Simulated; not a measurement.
# InAs: single-point calculation

The run: single-point calculation of InAs (F-43m, 4 atoms in the cell). Method and program: DFT, LDA, PAW with the program's default frozen-core files, scalar-relativistic, no spin polarisation.

It belongs to a series of runs on one base structure; here: bulk in the slab's orientation, PAW files.

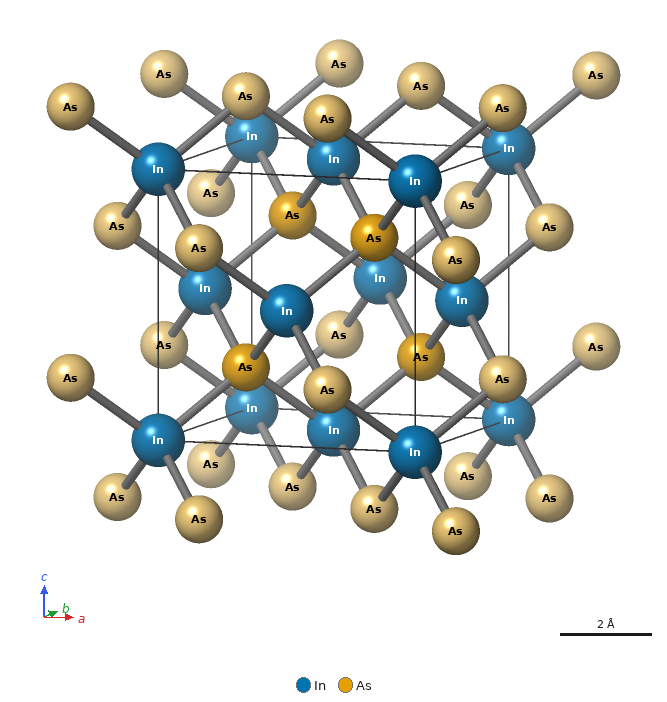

*The structure (ball-and-stick view of the cell 2 times as large as that of the calculation, set on its symmetry axes, seen slightly off an axis; neighbours outside the cell are drawn fainter). An atom can appear more than once, as a periodic image.*

Near neighbours in the periodic cell (some may lie outside the picture): In has 4 As at 2.61 Å; As has 4 In at 2.61 Å.

The input:
```yaml
crystal:
  lattice:
    - [-3.0135285408, 3.0135285408, 0.0]
    - [0.0, 0.0, 6.0270570815]
    - [3.0135285408, 3.0135285408, 0.0]
  atoms:
    - { symbol: In, position: [0.0, 0.0, 0.0] }
    - { symbol: In, position: [0.5, 0.5, 0.5] }
    - { symbol: As, position: [0.0, 0.25, 0.5] }
    - { symbol: As, position: [0.5, 0.75, 0.0] }
kpoints:
  mp_grid: { grid: [6, 5, 6] }
scf:
  occupations: { method: fermi_dirac, width: 0.02 }
hamiltonian:
  xc: lda
  pseudopotentials: { kind: paw }
output:
  forces: true
  stress: true
  eigenvalues: true
  write_density: true
  write_potential: true
  elf: true
  volumetric_format: npy
```

Run on 2 threads of Intel Xeon (Granite Rapids), 64 GiB of memory available, shared host.

Run as:
```bash
dft run input.yaml --threads 2 --pin off --max-ram 4096MiB --backend cpu --events-out ev --progress --plain --runs-dir out
```

Output:
```
Engine: dft, x86_64-unknown-linux-gnu
Pseudopotentials: kind: paw
Pseudopotential: In, paw, valence charge 13, recommended cutoff 420 eV (normal), In.paw
Pseudopotential: As, paw, valence charge 15, recommended cutoff 420 eV (normal), As.paw
Functional definition: SPW92
  exchange = slater_x
  correlation = pw_c
Crystal: 4 atoms, lattice volume = 109.468 Å³
Basis set: ecut = 420 eV, 2157 PW (Γ)
Bands: 34, of which v1, the nominal top of the filled ones, is band 28 counted from 1 (27 counted from 0)
Symmetry: 16 space group operations
Space group: F-43m (ITA 216), of the structure as read, at distance tolerance 4.8e-5 Å
k-points: 30 of 180 (time reversal used)
Non-local potential: In, projectors of the file, l = 0: 2, l = 1: 2, l = 2: 2, l = 3: 2
Non-local potential: As, projectors of the file, l = 0: 2, l = 1: 2, l = 2: 3, l = 3: 1
PAW form: soft (Blöchl's): semilocal exchange-correlation on the pseudo side does not see the compensation charge
PAW frozen core: In, regenerated for the run's functional, and the local potential with it (the file was generated under x = pbe(κ = 0.804, μ = 0.2195149727645171), c = pbe(β = 0.06672455060314922))
PAW frozen core: As, regenerated for the run's functional, and the local potential with it (the file was generated under x = pbe(κ = 0.804, μ = 0.2195149727645171), c = pbe(β = 0.06672455060314922))
PAW one-centre angular grid: In, 590 points (default); XC on 64 Gauss nodes
PAW one-centre angular grid: As, 590 points (default); XC on 64 Gauss nodes
Initial density: superposition of atomic densities (neutral atoms: chi_scale 0, normalization atom), corrected by the library's trained network
Initial wavefunctions: pseudopotential atomic-orbital guess
Functional: x = slater, c = lda
SCF iter   1: F=—  HF=-20462.493412 eV  |F-HF|=—  |Δ(HF+E_count)|=         —  Δρ=7.17e-3  dr2=4.41e-2  ethr=1.77e-3  ⟨swp⟩=6.4  Hψ=4338  notcnv=0
preconditioner: auto → Resta (q_TF=auto, 2.440 Å⁻¹)  ε∞=3.3  [insulator: Δε(μ)=0.995 eV  Ē_g=13.897 eV  σ=0.020 eV  W_gap=0.67  n_scr=28 (ndim 8)  ℏωp=21.3 eV  f_vac=0.102  D(μ)=0.37/eV (n_scr^D=0)  ε∞_Penn≈3.3]
SCF iter   2: F=—  HF=-20462.480201 eV  |F-HF|=—  |Δ(HF+E_count)|=   1.32e-2  Δρ=3.13e-3  dr2=8.55e-3  ethr=7.88e-5  ⟨swp⟩=3.0  Hψ=1926  notcnv=0  defer=55
SCF iter   3: F=—  HF=-20462.478110 eV  |F-HF|=—  |Δ(HF+E_count)|=   2.09e-3  Δρ=6.88e-4  dr2=4.90e-4  ethr=1.53e-5  ⟨swp⟩=2.9  Hψ=1606  notcnv=0  defer=55
SCF iter   4: F=—  HF=-20462.478095 eV  |F-HF|=—  |Δ(HF+E_count)|=   1.49e-5  Δρ=1.97e-4  dr2=5.07e-5  ethr=8.74e-7  ⟨swp⟩=2.0  Hψ=1806  notcnv=0  defer=55
SCF iter   5: F=—  HF=-20462.478096 eV  |F-HF|=—  |Δ(HF+E_count)|=   6.27e-7  Δρ=6.39e-5  dr2=5.63e-6  ethr=9.06e-8  ⟨swp⟩=2.0  Hψ=1806  notcnv=0  defer=55
SCF iter   6: F=—  HF=-20462.478097 eV  |F-HF|=—  |Δ(HF+E_count)|=   1.20e-6  Δρ=1.60e-5  dr2=3.36e-7  ethr=1.00e-8  ⟨swp⟩=2.0  Hψ=1806  notcnv=0  defer=55
SCF iter   7: F=-20462.478097 eV  HF=-20462.478097 eV  |F-HF|=1.75e-10  |Δ(HF+E_count)|=   1.30e-7  Δρ=1.89e-6  dr2=3.58e-9  ethr=1.79e-10  ⟨swp⟩=12.2  Hψ=6474  notcnv=0
SCF 1 converged in 7 iterations: F = -20462.478097 eV  dr2 = 3.58e-9
  greatest PAW one-centre occupation: 0.999 electrons in one spin orbital (limit 2), on the As atom at site 3 (counted from 0), in its partial waves of l = 2
```

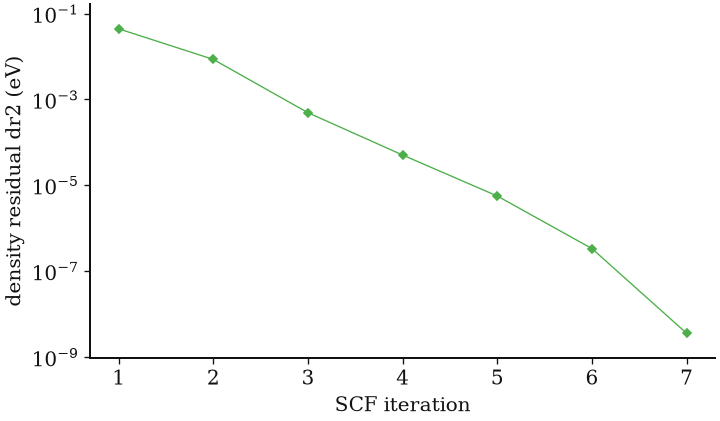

*Convergence of the self-consistent field: density residual dr2 against the SCF iteration.*

The residual falls at every step.

```
SCF converged after 7 iterations
Free energy (F): -20462.478097 eV
Harris-Foulkes:  -20462.478097 eV  (|F-HF|=1.75e-10)
Internal energy: -20462.477659 eV  (E = F + TS)
E sigma→0 (E₀):  -20462.477878 eV
Entropy (-TS):   -0.000439 eV (-0.110 meV/atom)
Fermi energy:    7.682805 eV
--- Per-component energies (eV) ---
  E_band       = -637.971221
  E_kinetic    = 697.003140
  E_local      = -6544.455147  (includes V_loc(G=0)·N_el)
  E_nonlocal   = -590.005473
  E_hartree    = 3158.079033
  E_xc         = -585.191254
  E_vxc        = -361.696684  (∫ρ·V_xc dr)
  E_paw        = -11539.527252  (= ΣΔE_a)
  E_vpaw       = -154.976371  (= ΣTr[D̂ρ^β])
  E_aug_tail   = 0.000071  (compensation charges beyond the density's cutoff)
  E_ewald      = -5063.100309
  E_core_change = 4.719533  (= ΣΔE_core)
  E_smearing   = -0.000439  (= −TS)
  E_closure    = -0.000000  (closes the sum)
  Σ components = -20462.478097   (vs F -20462.478097, Δ=0.00e0)
--- Forces (eV/Å), atoms counted from 1 ---
  atom   1  In    -0.00000000     0.00000000     0.00000000
  atom   2  In    -0.00000000     0.00000000     0.00000000
  atom   3  As     0.00000000    -0.00000000    -0.00000000
  atom   4  As     0.00000000    -0.00000000    -0.00000000
  max |Σ_I F_I| component: 2.67e-16 eV/Å
--- Stress (GPa, compression-positive) ---
        0.056937       0.000000       0.000000
        0.000000       0.056937      -0.000000
        0.000000      -0.000000      -0.099203
  P = ⅓ Tr σ = 0.0049 GPa (0.049 kbar)
--- Band table (eV; the first three rows and the last of 30) ---
  k-point 0: bands = ["-27.4928", "-27.4928", "-27.4923", "-27.4923", "-27.4914", "-27.4909", "-27.4852", "-27.4851", "-27.4824", "-27.4820", "-6.8892", "-6.6915", "-6.6915", "-6.6910", "-6.6053", "-6.6053", "-6.6009", "-6.5592", "-6.5580", "-6.5347", "-4.3343", "-2.2734", "1.7007", "5.2942", "5.2942", "7.2769", "7.6671", "7.6694", "7.6694", "9.0786", "9.6235", "11.5059", "11.5059", "11.5061"]
  k-point 1: bands = ["-27.4928", "-27.4928", "-27.4924", "-27.4923", "-27.4912", "-27.4908", "-27.4851", "-27.4850", "-27.4824", "-27.4820", "-6.8786", "-6.7192", "-6.6855", "-6.6810", "-6.6196", "-6.6108", "-6.5900", "-6.5600", "-6.5579", "-6.5400", "-4.1382", "-2.2606", "1.7645", "4.6487", "5.4681", "5.5909", "7.1084", "7.5642", "8.9018", "9.4561", "10.7462", "11.4241", "11.6896", "12.1916"]
  k-point 2: bands = ["-27.4928", "-27.4927", "-27.4926", "-27.4924", "-27.4910", "-27.4907", "-27.4850", "-27.4850", "-27.4824", "-27.4822", "-6.8553", "-6.7762", "-6.6692", "-6.6631", "-6.6394", "-6.6261", "-6.5716", "-6.5628", "-6.5549", "-6.5514", "-3.6061", "-2.3974", "1.9582", "3.8537", "4.2276", "5.8926", "5.9476", "7.2032", "9.7549", "9.8867", "11.8461", "12.2240", "12.6650", "12.7716"]
  k-point 29: bands = ["-27.4929", "-27.4929", "-27.4926", "-27.4926", "-27.4904", "-27.4904", "-27.4848", "-27.4848", "-27.4824", "-27.4824", "-6.8681", "-6.8681", "-6.6353", "-6.6353", "-6.6124", "-6.6124", "-6.5778", "-6.5778", "-6.5487", "-6.5487", "-2.2243", "-2.2243", "1.8284", "1.8284", "4.7037", "4.7037", "4.7659", "4.7659", "11.2086", "11.2086", "11.4635", "11.4635", "13.3225", "13.3225"]
```

File rho_z.tsv:
```
# z_ang	rho[e/angstrom^3]
# format = dft-planar-average/11
# lattice	-3.013528541	3.013528541	0.000000000
# lattice	0.000000000	0.000000000	6.027057081
# lattice	3.013528541	3.013528541	0.000000000
# sites	4
# site	49	0.000000000	0.000000000	0.000000000
# site	49	0.000000000	3.013528541	3.013528541
# site	33	1.506764270	1.506764270	1.506764270
# site	33	-1.506764270	1.506764270	4.520292811
0.000000	1.144997e0
0.142059	1.037204e0
0.284118	7.852355e-1
0.426177	5.253987e-1
0.568236	3.396275e-1
0.710295	2.336476e-1
0.852355	1.818290e-1
0.994414	1.613077e-1
1.136473	1.613077e-1
1.278532	1.818290e-1
1.420591	2.336476e-1
1.562650	3.396275e-1
1.704709	5.253987e-1
1.846768	7.852355e-1
1.988827	1.037204e0
2.130886	1.144997e0
2.272946	1.037204e0
2.415005	7.852355e-1
2.557064	5.253987e-1
2.699123	3.396275e-1
2.841182	2.336476e-1
2.983241	1.818290e-1
3.125300	1.613077e-1
3.267359	1.613077e-1
3.409418	1.818290e-1
3.551477	2.336476e-1
3.693537	3.396275e-1
3.835596	5.253987e-1
3.977655	7.852355e-1
4.119714	1.037204e0
```

File v_z.tsv:
```
# z_ang	v_es[eV]	v_tot[eV]
# format = dft-planar-average/11
# xc	lda
# density_cutoff_ev	1680
# datasets	In=:simpson_from_first_knot:soft:shift=-1837118	As=:simpson_from_first_knot:soft:shift=-2667139
# lattice	-3.013528541	3.013528541	0.000000000
# lattice	0.000000000	0.000000000	6.027057081
# lattice	3.013528541	3.013528541	0.000000000
# sites	4
# site	49	0.000000000	0.000000000	0.000000000
# site	49	0.000000000	3.013528541	3.013528541
# site	33	1.506764270	1.506764270	1.506764270
# site	33	-1.506764270	1.506764270	4.520292811
0.000000	3.873544e0	-6.508908e0
0.142059	3.905310e0	-6.406012e0
0.284118	4.060767e0	-6.037521e0
0.426177	4.476832e0	-5.286951e0
0.568236	5.262551e0	-4.106732e0
0.710295	6.386705e0	-2.612648e0
0.852355	7.568362e0	-1.156237e0
0.994414	8.337390e0	-2.446490e-1
1.136473	8.337390e0	-2.446490e-1
1.278532	7.568362e0	-1.156237e0
1.420591	6.386705e0	-2.612648e0
1.562650	5.262551e0	-4.106732e0
1.704709	4.476832e0	-5.286951e0
1.846768	4.060767e0	-6.037521e0
1.988827	3.905310e0	-6.406012e0
2.130886	3.873544e0	-6.508908e0
2.272946	3.905310e0	-6.406012e0
2.415005	4.060767e0	-6.037521e0
2.557064	4.476832e0	-5.286951e0
2.699123	5.262551e0	-4.106732e0
2.841182	6.386705e0	-2.612648e0
2.983241	7.568362e0	-1.156237e0
3.125300	8.337390e0	-2.446490e-1
3.267359	8.337390e0	-2.446490e-1
3.409418	7.568362e0	-1.156237e0
3.551477	6.386705e0	-2.612648e0
3.693537	5.262551e0	-4.106732e0
3.835596	4.476832e0	-5.286951e0
3.977655	4.060767e0	-6.037521e0
4.119714	3.905310e0	-6.406012e0
```

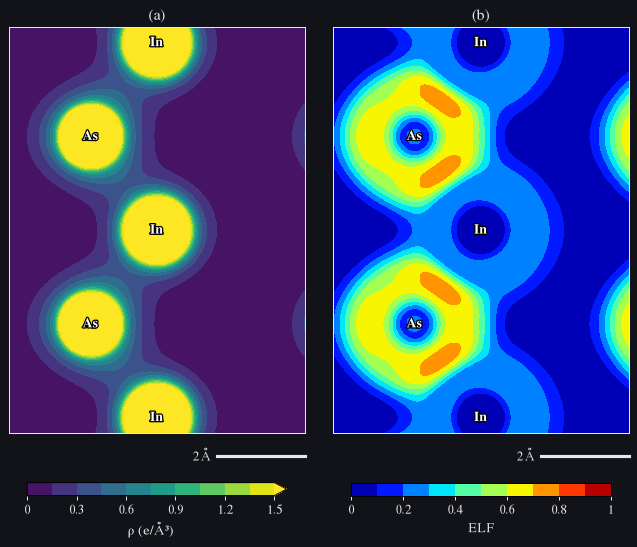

*(a) valence electron density; (b) electron localisation function on the (110) plane of the conventional cell.*

The section cuts through In and As sites. In–As (2.61 Å): ρ at the midpoint is about 0.42 e/Å³; the ELF peaks at about 0.75 between the atoms. Away from the nuclei the density in this plane falls to 0.01 e/Å³ at its lowest. In a PAW calculation such maps are meaningful between the atoms, not at the nuclei.

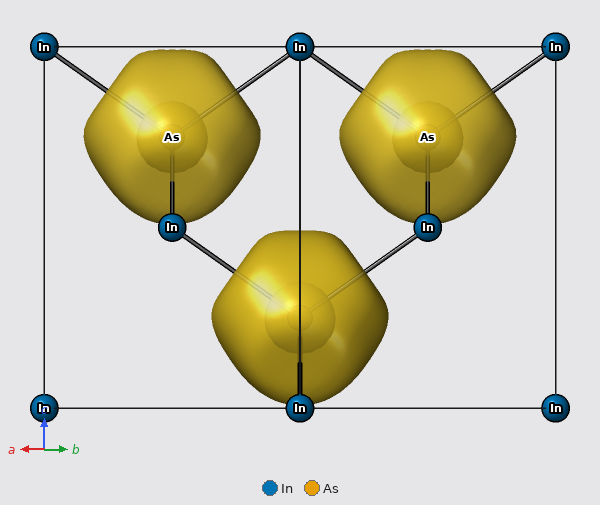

*Isosurface of the ELF at 0.5 (yellow), seen along [110]. Only the valence region is drawn (cores and ρ < 0.01 e/Å³ removed). Sticks mark near contacts. The outline is the cell set on symmetry axes.*

Values along the shortest contacts: In–As (2.61 Å): the ELF peaks at about 0.75 between the atoms.

Summary:

- outcome: converged
- space group (tolerance 0.01 Å): F-43m (216)
- electrons treated: 56
- free energy: −20462.4781 eV
- Fermi energy: 7.683 eV
- pressure: 0.00 GPa
- largest force (length of the vector): under 0.001 eV/Å
- wall time: 4.8 s (CPU time 8.5 s)
- peak memory: 0.43 GiB
